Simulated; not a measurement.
```yaml
atoms:
  - { symbol: C, position_ang: [-1.8093, 1.0603, 0.1793] }
  - { symbol: Ga, position_ang: [0.0824, 0.6348, -0.1618] }
  - { symbol: C, position_ang: [1.6212, 0.8292, 1.0510] }
  - { symbol: P, position_ang: [0.0365, -1.9062, -0.6449] }
  - { symbol: Cl, position_ang: [0.6430, 0.8647, -2.3048] }
  - { symbol: H, position_ang: [-2.1558, 0.6266, 1.1202] }
  - { symbol: H, position_ang: [-1.9315, 2.1444, 0.2446] }
  - { symbol: H, position_ang: [-2.4440, 0.7012, -0.6322] }
  - { symbol: H, position_ang: [2.5148, 0.3695, 0.6261] }
  - { symbol: H, position_ang: [1.4222, 0.3830, 2.0280] }
  - { symbol: H, position_ang: [1.8316, 1.8907, 1.2036] }
  - { symbol: H, position_ang: [-0.2583, -2.9923, 0.2117] }
  - { symbol: H, position_ang: [1.2482, -2.3865, -1.1784] }
  - { symbol: H, position_ang: [-0.8140, -2.2486, -1.7138] }
```

Geometry: PBE0-D4/def2-TZVP.

The calculation used an electronic-structure code, RKS PBE0-D4/def2-TZVPP.

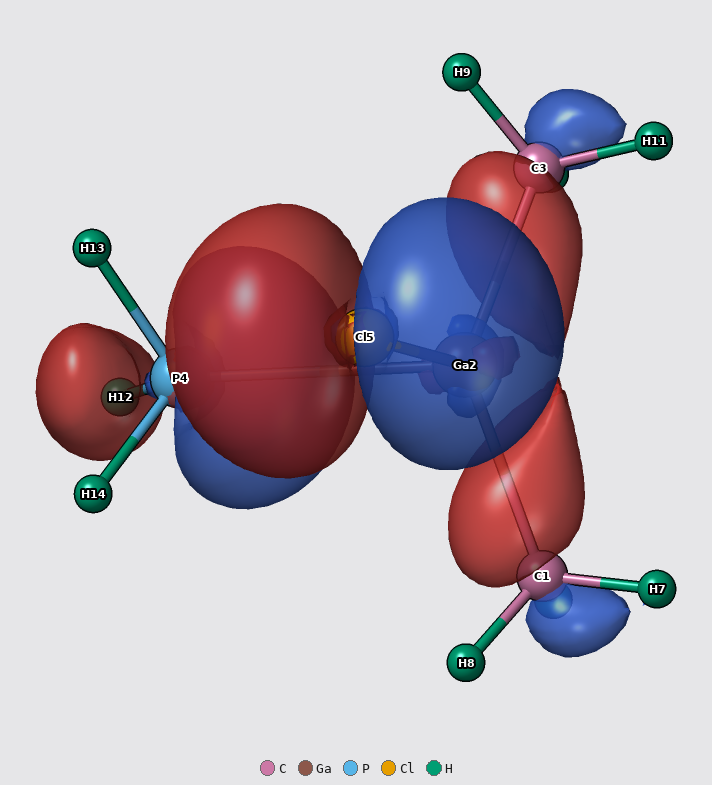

C2H9ClGaP (SMILES [CH3][Ga-]([CH3])([PH3+])[Cl]). The HOMO−1 at ±0.1 Å⁻³ᐟ² (blue and red are the two phases), seen across its widest extent.

**Describe this orbital and give its energy.**

By Hirshfeld shares it lies mainly on Cl5 (about 60 %), P4 (about 15 %) and Ga2 (about 10 %). Its energy is −7.83 eV.

Run time: the PBE0-D4/def2-TZVPP single point behind this (14 atoms in its input) took 8 s of wall time on 4 threads of Arm Neoverse V2. Command: `dft run in.yaml --threads 4 --pin off --events-out ev --progress --plain --max-ram 11315MiB`. The host was shared with other jobs. The program was a development build.
